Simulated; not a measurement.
# Simulated scanning tunnelling microscopy of two layers of V₂NO₂ MXene

Constant-current images of two layers of V₂NO₂ MXene, simulated with r²SCAN-D4, 24 × 24 k-points in the plane, at a sample bias of −3 V and +3 V. Heights count from the topmost atom.

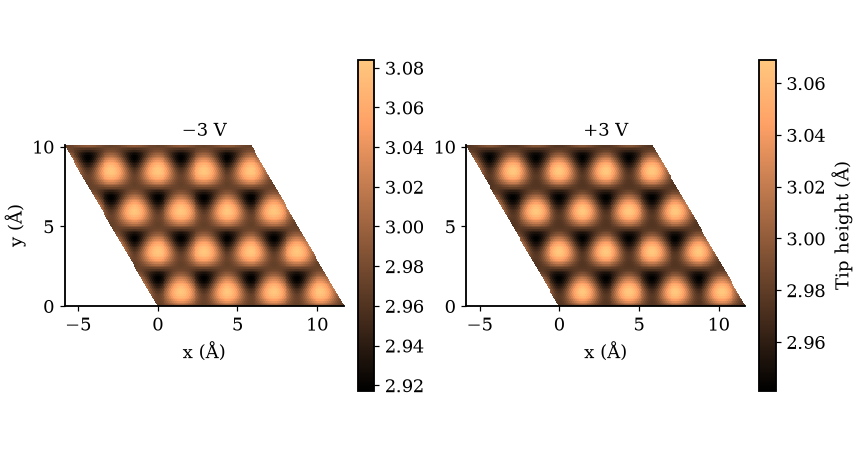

At −3 V, where electrons tunnel out of filled states of the sample, the tip stands highest over an O atom of the outermost layer, and its height varies by 0.17 Å. At +3 V, where electrons tunnel into empty states of the sample, the tip stands highest over an O atom of the outermost layer, and its height varies by 0.13 Å. Both polarities show the maximum at the same kind of site. The images rest on the density of states at the tip's centre (Tersoff–Hamann), without a real tip's shape or forces. Whether such a sheet can be made isn't tested here.

The run (SCF and DOS, r2SCAN-D4, spin-polarised, V2NO2, 10 atoms, k-mesh 24×24×1, cutoff 500 eV) took 3.8 min on 4 threads of Arm Neoverse V2, shared host.
